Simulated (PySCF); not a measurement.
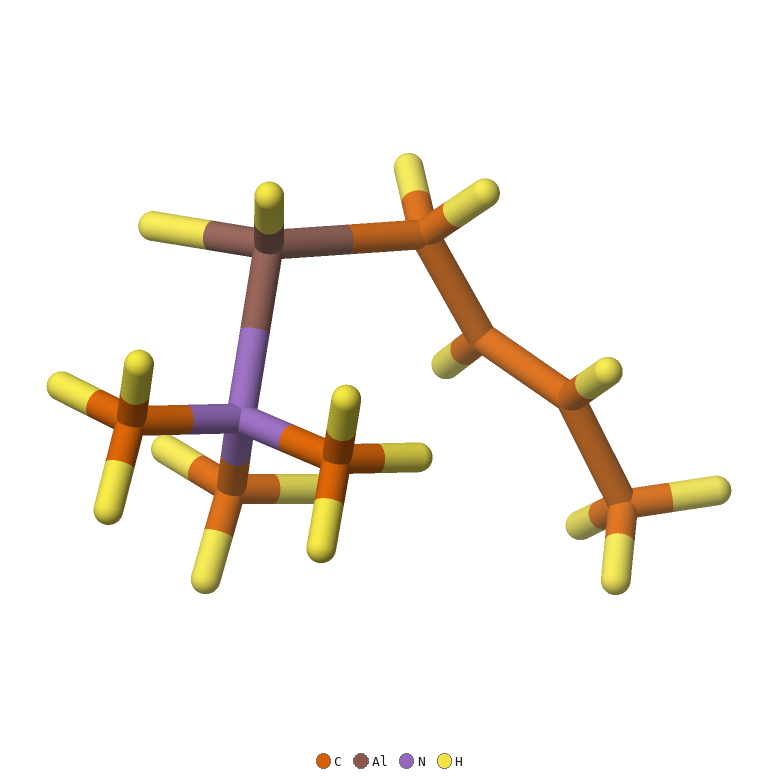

Computed geometry: GFN2-xTB optimisation. No frequency run is at hand to confirm it as a minimum. Properties computed with PBE0/pcSseg-1, gas phase (PySCF 2.14.0).

Computed properties:

The species is C7H18AlN (`C/C=C/[CH2][AlH2-][N+](C)(C)C`).
- dipole moment: 4.44 D
- HOMO energy (Kohn–Sham orbital): −5.92 eV
- LUMO energy (Kohn–Sham orbital): 0.66 eV
- HOMO–LUMO gap: 6.58 eV

The geometry is semi-empirical. Around Al such bond lengths and angles can be off by a tenth of an ångström or more and by several degrees, and values that hang on the shape move with them.

Timing: the PBE0/pcSseg-1 NMR shielding run behind this (27 atoms in its input) took 70 s on one thread of Arm Neoverse V2, with a peak memory of 1.2 GiB. The host was shared with other jobs, which can slow a run.
